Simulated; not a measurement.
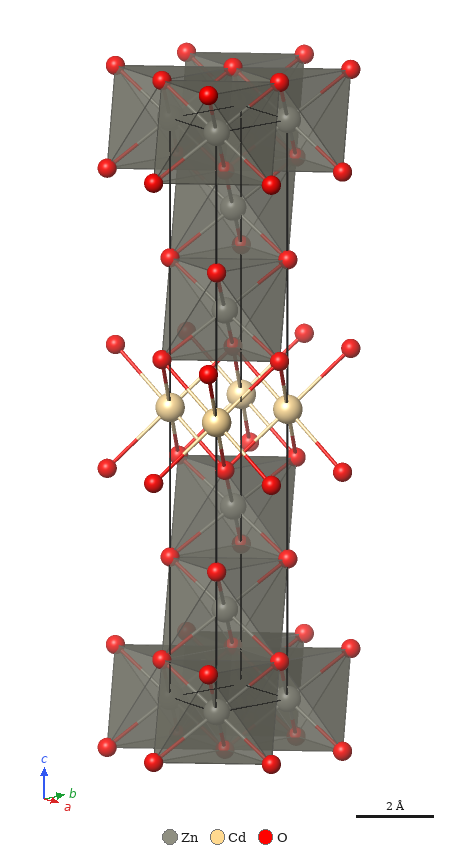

Structure drawing (polyhedral), viewed slightly off an axis. The edges of the conventional unit cell are marked. A few atoms beyond the faces are included.

Zn5CdO6, space group P-3m1 (No. 164), a = 3.107 Å, b = 3.107 Å, c = 15.327 Å, α = 90.00°, β = 90.00°, γ = 120.00°. It goes back to a structure type filled with these elements by a generator (whether the compound takes this form wasn't checked). Earlier steps of the study may have refined or changed the cell and positions. The program was used for an electronic-structure calculation on it.

This one geometry was computed with an electronic-structure code (DFT, plane waves, PAW) at three levels of theory: r2SCAN, PBE and PBEsol.

Which level gives the highest pressure at this volume, and what does that say about its equilibrium volume?

Answer. Highest: PBE (0.0 GPa), which points to the largest equilibrium volume. Lowest, with the smallest volume: r2SCAN (-7.1 GPa) and PBEsol (-7.4 GPa). Levels within 0.5 GPa of each other can't be told apart.

How does the band gap change with the level of theory?

Answer. PBEsol: a gap of 0.28 eV, indirect; PBE: a gap of 0.36 eV, indirect; r2SCAN: a gap of 0.91 eV, indirect.

Collect the results in a table.

Answer.
| level | cutoff (eV) | k-mesh of the run's cell | gap (eV) | pressure (GPa) |
| --- | --- | --- | --- | --- |
| r2SCAN | 500 | 12×12×4 | 0.91 | -7.1 |
| PBE | 420 | 12×12×4 | 0.36 | 0.0 |
| PBEsol | 420 | 12×12×4 | 0.28 | -7.4 |

Gaps are taken on the k-mesh, the band path or extra points of each run.

Wall time of the runs with 12 atoms in the input: PBE single point, 6.1 min; PBEsol single point, 6.2 min; r2SCAN single point, 9.1 min. They ran on one thread of Intel Xeon at 2.5 GHz (Skylake/Cascade Lake). Launch command: `dft run input.yaml --threads 1 --pin off --max-ram 2560MiB --backend cpu --events-out ev --progress --plain --runs-dir out`. Each time covers all that its run computed. The hosts were shared, and the program was a development build.
